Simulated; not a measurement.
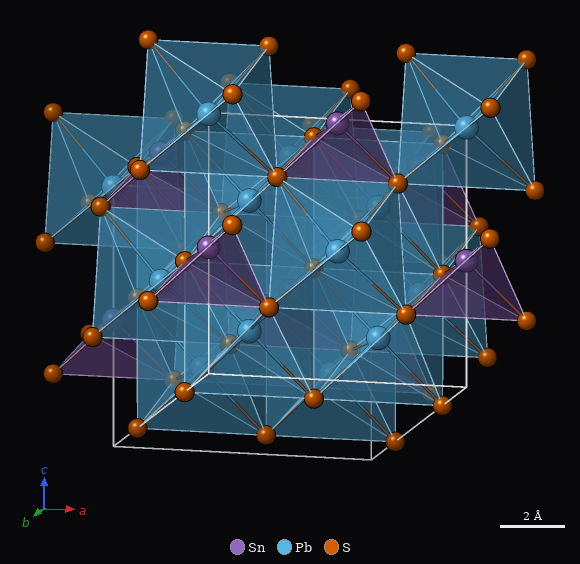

A crystal of SnPb₃S₄ (a generated structure, set up in Fmm2), before the relaxation. Style: polyhedral. Shown: the conventional cell (4 times the calculation's cell), from a free direction. Lengths and directions refer to the drawn axes.

Computed with an electronic-structure code, DFT PBE, scalar-relativistic, plane waves, PAW.

Input file:
```yaml
crystal:
  lattice:
    - [0.0, 5.9132272144, 4.2013521273]
    - [4.1989195815, 0.0, 4.2013521273]
    - [4.1989195815, 5.9132272144, 0.0]
  atoms:
    - { symbol: Sn, position: [0.4837955622, 0.4837955622, 0.5162044378] }
    - { symbol: Pb, position: [0.7452781329, 0.7452781329, 0.7547218671] }
    - { symbol: Pb, position: [0.2452781329, 0.2452781329, 0.2547218671] }
    - { symbol: Pb, position: [0.9940911333, 0.9940911333, 0.0059088667] }
    - { symbol: S, position: [0.4998873065, 0.0319245611, 0.5001126935] }
    - { symbol: S, position: [0.2514645036, 0.7475209582, 0.2524790418] }
    - { symbol: S, position: [0.0319245611, 0.4998873065, 0.9680754389] }
    - { symbol: S, position: [0.7475209582, 0.2514645036, 0.7485354964] }
basis:
  ecutwfc: 420
kpoints:
  mp_grid: { grid: [8, 8, 8] }
hamiltonian:
  xc: pbe
scf:
  occupations: { method: gaussian, width: 0.01 }
output:
  forces: true
  stress: true
  eigenvalues: true
relax:
  adjacent_minimum: "off"
  f_tol: 0.01
  max_steps: 30
  cell: { stress_tol: 0.1, fix: [volume] }
```

Command:
```bash
dft run input.yaml --threads 4 --pin off --max-ram 8192MiB --backend cpu --events-out ev --progress --plain --runs-dir out
```

Q: Predict the outcome.

A: The atom that moves furthest relative to the cell is Sn1 (0.029 Å along +c). By element the largest moves are Sn 0.029 Å, S 0.022 Å, Pb 0.008 Å. The drawn cell changes at constant volume: a 8.398 → 8.406 Å (+0.1 %), b 11.826 → 11.836 Å (+0.1 %), c 8.403 → 8.388 Å (−0.2 %). Near-neighbour distances that change, for instance: Sn1–S5 2.686 → 2.726 Å, Pb4–S5 3.013 → 3.001 Å, Pb2–S6 2.995 → 2.983 Å, Pb4–S6 2.980 → 2.992 Å. The space group stays Fmm2 (No. 42). After 4 accepted moves (5 points after the start) the energy has fallen by 0.4 meV per atom. The largest force component goes from 0.13 to 0.0013 eV/Å. Pressure: 1.70 GPa at the start and 1.53 GPa at the end. At 1 point the geometry stayed and the basis and grid were re-selected for the new cell (energy shift of less than 0.05 meV per atom at most each time). Cost: 2.2 min on 4 threads of AMD EPYC 7R43 64-Core Processor (Zen 3) (shared host), peak memory 1.1 GiB.

History of the run:

```csv
step,"E − E(0), meV/atom","largest force component, eV/Å","pressure, GPa",note
0,0.00,0.1304,1.70,
1,-0.26,0.0298,1.58,
2,-0.39,0.0144,1.56,
3,-0.42,0.0115,1.52,
4,-0.43,0.0013,1.53,
5,-0.43,0.0013,1.53,"same geometry, new basis"
```

Final geometry:

```
Sn Pb S
1.0
     0.00000    5.91819    4.19380
     4.20296    0.00000    4.19380
     4.20296    5.91819    0.00000
Sn Pb S
1 3 4
Cartesian
  4.2030 5.9182 4.0870
  6.3044 8.8773 6.2588
  2.1015 2.9591 2.0650
  4.2030 5.9182 8.3440
  2.2240 5.9182 2.2122
  4.2030 2.9917 4.1825
  6.1819 5.9182 2.2122
  4.2030 8.8447 4.1825
```
